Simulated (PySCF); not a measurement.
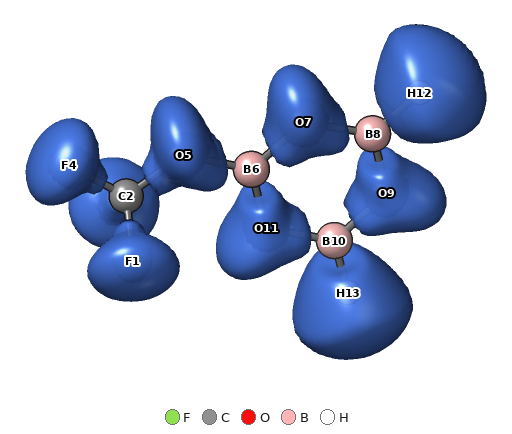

CH$_{2}$B$_{3}$F$_{3}$O$_{4}$ (SMILES FC(F)(F)OB1OBOBO1). Isosurface of the electron localisation function at 0.75 (blue), seen at a tilt. Only the valence region is drawn (cores and ρ < 0.01 e/Å³ removed).

Geometry: PBE0-D3(BJ)/def2-SVP.

These are results of PBE0/pcSseg-1, SCF density, gas phase, non-relativistic in PySCF, not measurements.

```json
{"atom": "F", "x (Å)": "2.1757", "y (Å)": "1.0519", "z (Å)": "1.2353"}
{"atom": "C", "x (Å)": "2.3883", "y (Å)": "0.1346", "z (Å)": "0.2977"}
{"atom": "F", "x (Å)": "2.5633", "y (Å)": "0.7600", "z (Å)": "-0.8610"}
{"atom": "F", "x (Å)": "3.4991", "y (Å)": "-0.5153", "z (Å)": "0.5917"}
{"atom": "O", "x (Å)": "1.3755", "y (Å)": "-0.7542", "z (Å)": "0.2378"}
{"atom": "B", "x (Å)": "0.0889", "y (Å)": "-0.4256", "z (Å)": "-0.1065"}
{"atom": "O", "x (Å)": "-0.8251", "y (Å)": "-1.4377", "z (Å)": "-0.1380"}
{"atom": "B", "x (Å)": "-2.1230", "y (Å)": "-1.1666", "z (Å)": "-0.4882"}
{"atom": "O", "x (Å)": "-2.4791", "y (Å)": "0.1224", "z (Å)": "-0.7926"}
{"atom": "B", "x (Å)": "-1.5661", "y (Å)": "1.1418", "z (Å)": "-0.7453"}
{"atom": "O", "x (Å)": "-0.2665", "y (Å)": "0.8580", "z (Å)": "-0.4043"}
{"atom": "H", "x (Å)": "-2.9347", "y (Å)": "-2.0499", "z (Å)": "-0.5264"}
{"atom": "H", "x (Å)": "-1.8909", "y (Å)": "2.2697", "z (Å)": "-0.9949"}
```

What do the ELF domains correspond to?

Answer. The surface consists of two regions around hydrogen nuclei, three regions on F in which the atom's valence shell and bonds are merged and four regions on O in which the atom's valence shell and bonds are merged.

Values along some short contacts:
C–F (1.32 Å): the ELF peaks at about 0.85 between the atoms: a shared but strongly polarised pair. C–O (1.35 Å): the ELF peaks at about 0.90 between the atoms (a polar covalent bond).

Timing: the PBE0/pcSseg-1 NMR shielding run behind this (13 atoms in its input) took 65 s of wall time on one thread of Arm Neoverse N1, with a peak memory of 1.1 GiB. The host was shared with other jobs.
